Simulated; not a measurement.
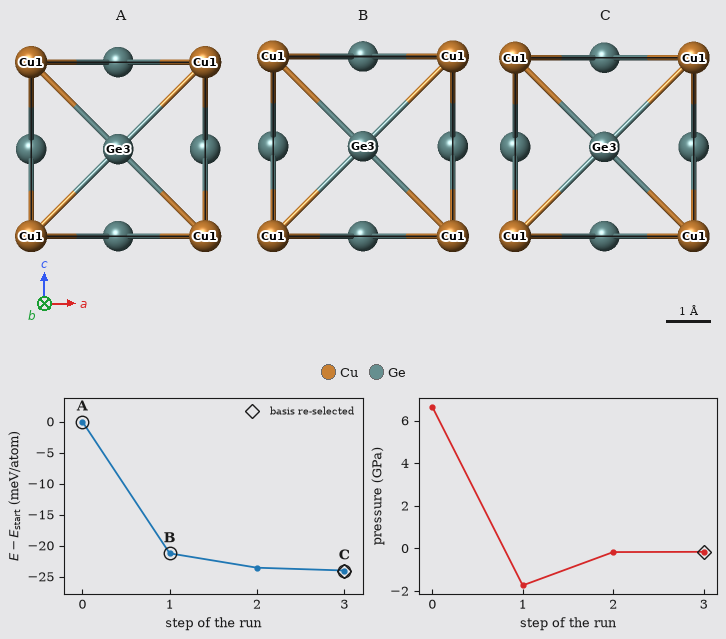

Frames of a relaxation of crystalline CuGe₃ (built on the Cu3Au (L1_2)_221 type) (coarse preliminary run), marked on the history of the run. The picture is a ball-and-stick view of the cell of the calculation, seen along the b axis.

Case: Cu3Au (L1_2) type (Pm-3m, No. 221).

Computed with an electronic-structure code, DFT PBE, scalar-relativistic, plane waves, PAW.

The input:
```yaml
crystal:
  lattice:
    - [4.0105650627, 0.0, 0.0]
    - [0.0, 4.0105650627, 0.0]
    - [0.0, 0.0, 4.0105650627]
  atoms:
    - { symbol: Cu, position: [0.0, 0.0, 0.0] }
    - { symbol: Ge, position: [0.0, 0.5, 0.5] }
    - { symbol: Ge, position: [0.5, 0.0, 0.5] }
    - { symbol: Ge, position: [0.5, 0.5, 0.0] }
basis:
  ecutwfc: 420
kpoints:
  mp_grid: { grid: [4, 4, 4] }
hamiltonian:
  xc: pbe
scf:
  occupations: { method: gaussian, width: 0.1 }
  lower_state_search: "off"
output:
  forces: true
  stress: true
  eigenvalues: true
relax:
  adjacent_minimum: "off"
  f_tol: 0.04
  max_steps: 70
  cell: { stress_tol: 0.4 }
```

Launched with:
```bash
dft run input.yaml --threads 1 --pin off --max-ram 2560MiB --backend cpu --events-out ev --progress --plain --runs-dir out
```

Q: Describe the path.

A: After 2 accepted moves (3 points after the start) the energy has fallen by 24.0 meV per atom. All forces vanish by symmetry, so only the cell relaxes. The pressure goes from 6.65 to −0.17 GPa. At 1 point the geometry stayed and the basis and grid were re-selected for the new cell (energy shift of 0.4 meV per atom at most each time). The atoms keep their places relative to the cell (all moves are under 0.005 Å). The volume changes by +7.8 %, with a = b = c 4.011 → 4.112 Å (+2.5 %). Near-neighbour distances that change, for instance: Cu1–Ge2 2.836 → 2.908 Å. The space group stays Pm-3m (No. 221). Energy changes below include the shifts from bases selected anew. From step 0 to 1: volume +10.0 %, energy −21.3 meV per atom. From step 1 to 3: volume −2.0 %, energy −2.8 meV per atom.

| step | E − E(0), meV/atom | pressure, GPa | volume, Å³/atom | note |
| --- | --- | --- | --- | --- |
| 0 | 0.00 | 6.65 | 16.127 |  |
| 1 | -21.25 | -1.74 | 17.746 |  |
| 2 | -23.57 | -0.18 | 17.384 |  |
| 3 | -24.02 | -0.17 | 17.384 | same geometry, new basis |

Limits of the set-up: the k-point mesh may be coarse for a cell with partly filled bands.

Cost: the PBE cell relaxation behind this (4 atoms in its input) took 7.4 s of wall time on one thread of Arm Neoverse V1, with a peak memory of 0.34 GiB. The host was shared with other jobs. The program was a development build.
